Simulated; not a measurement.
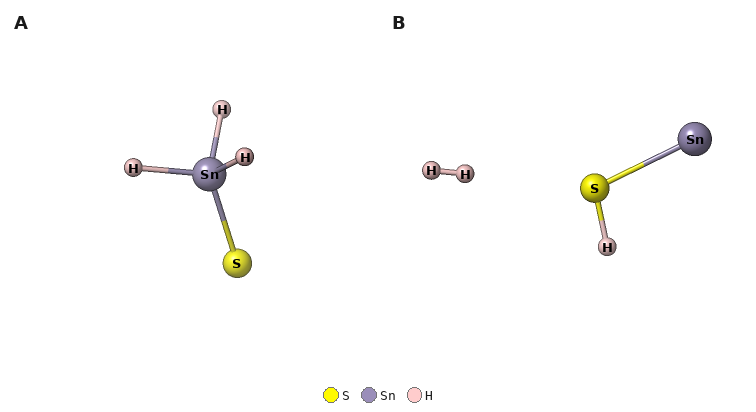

2 stationary structures of one formula. Charge −1, singlet. Geometries: PBE0-D4/def2-TZVPD. Electronic energies: RHF-CCSD(T) (frozen core)/def2-TZVPPD, without zero-point energy. No frequency run is at hand to confirm each as a minimum.

Question: Which is lowest in energy, and by how much?

Answer: A is lowest (C3v); B lies 1.355 eV above it (Cs).

Give E(B) − E(A) in eV at these levels too: RHF-CCSD(T) (frozen core)/def2-TZVPPD; B3LYP-D4/def2-TZVPPD; ωB97M-V/def2-TZVPPD; r2SCAN-D4/def2-TZVPPD; PBE0-D4/def2-TZVPPD; PBE-D4/def2-TZVPPD; PBE0-D4/def2-TZVPD.

| level | E(B) − E(A) (eV) |
| --- | --- |
| RHF-CCSD(T) (frozen core)/def2-TZVPPD | +1.355 |
| B3LYP-D4/def2-TZVPPD | +1.120 |
| ωB97M-V/def2-TZVPPD | +1.299 |
| r2SCAN-D4/def2-TZVPPD | +1.378 |
| PBE0-D4/def2-TZVPPD | +1.320 |
| PBE-D4/def2-TZVPPD | +1.167 |
| PBE0-D4/def2-TZVPD | +1.328 |

Time and hardware: 14 timed runs behind this (inputs of 5 atoms) took 1.4 s to 2.3 min of wall time each (median 4.4 s), on 2 threads of Intel Xeon Platinum 8375C. The hosts were shared, and the program was a development build.
